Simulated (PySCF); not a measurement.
## Electronic structure of C4H6BrNSi2 in real space

```
atom    x (Å)    y (Å)    z (Å)
   N   3.8078   1.6219   2.4346
   C   3.1295   1.0768   1.6839
   C   2.3224   0.4371   0.7902
   C   1.6054  -0.1180  -0.0150
  Si   0.4782  -0.9825  -1.2018
   C  -1.2727  -0.8413  -0.4544
  Si  -1.9338   0.8884   0.0200
  Br  -1.2857  -1.9067   1.2177
   H   0.5100  -0.2781  -2.4849
   H   0.8783  -2.3868  -1.2810
   H  -1.9860  -1.3520  -1.1007
   H  -1.0097   1.4606   0.9942
   H  -1.9780   1.6726  -1.2150
   H  -3.2663   0.7075   0.5899
```

Geometry: GFN2-xTB.

All numbers below come from CAM-B3LYP/def2-SVPD, SCF density, gas phase in PySCF.

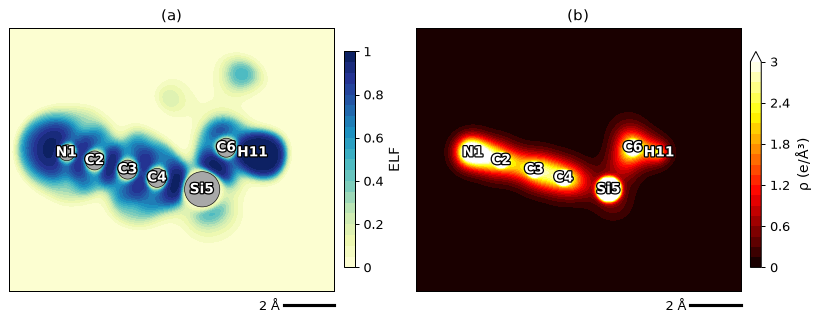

Figure 1. (a) ELF; (b) total electron density on the plane of atoms Si5, C6 and H11. Grey discs cover the atomic cores in the ELF map.

Question: What do the fields say about this system?

Answer:
- Atoms in the plane: N, C, Si and H.
- C–N (1.15 Å): ρ is about 3.5 e/Å³ halfway; the ELF peaks at about 0.85 between the atoms: a short, multiple covalent bond.
- C–C (1.21 Å): ρ is about 2.7 e/Å³ halfway; the ELF peaks at about 0.85 between the atoms: a multiple bond.
- C–Si (1.85 Å): the density is about 0.93 e/Å³ at the midpoint; the ELF peaks at about 1 between the atoms; localised, covalent bonding.
- C–H (1.09 Å): ρ at the midpoint is about 2 e/Å³; the ELF climbs to about 1 towards the hydrogen, as it does in any bond to H; a covalent bond by its length.
- C–C (1.36 Å): the density is about 2.1 e/Å³ at the midpoint; the ELF peaks at about 0.95 between the atoms: localised, covalent bonding.
- The ELF also peaks beside N1, away from the bonds: lone-pair regions.

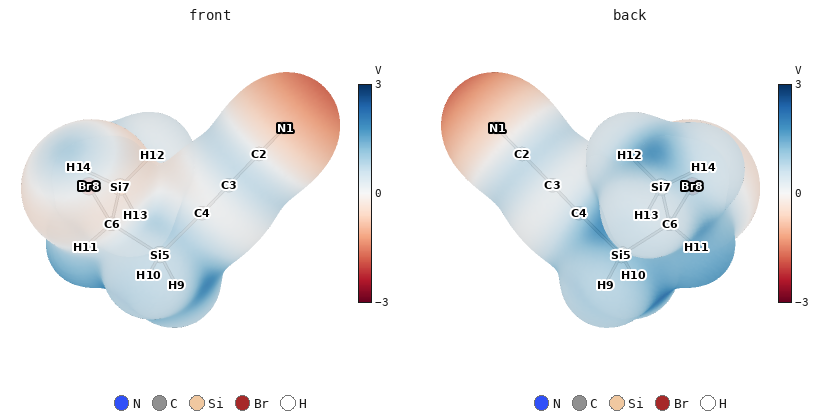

Figure 2. The electrostatic potential painted on the density surface at 0.002 e/bohr³, seen from the front and from behind; the colour scale runs from red (negative) to blue (positive).

Question: Describe the electrostatic potential map.

Answer: The most negative region (about −1.6 V) lies over N1, the most positive (about +2.0 V) over Si5. Br8 shows a σ-hole: about +0.8 V at the tip opposite its bond, against about −0.3 V on its flanks. N1 is a likely acceptor of a hydrogen bond.

Question: How polar is the molecule by this calculation?

Answer: Its dipole moment is 4.91 D.

Time and hardware: the TDDFT CAM-B3LYP/def2-SVPD run behind this (14 atoms in its input) took 2.5 min on one thread of Arm Neoverse N1, with a peak memory of 1.1 GiB. The host was shared, so the time is rough.
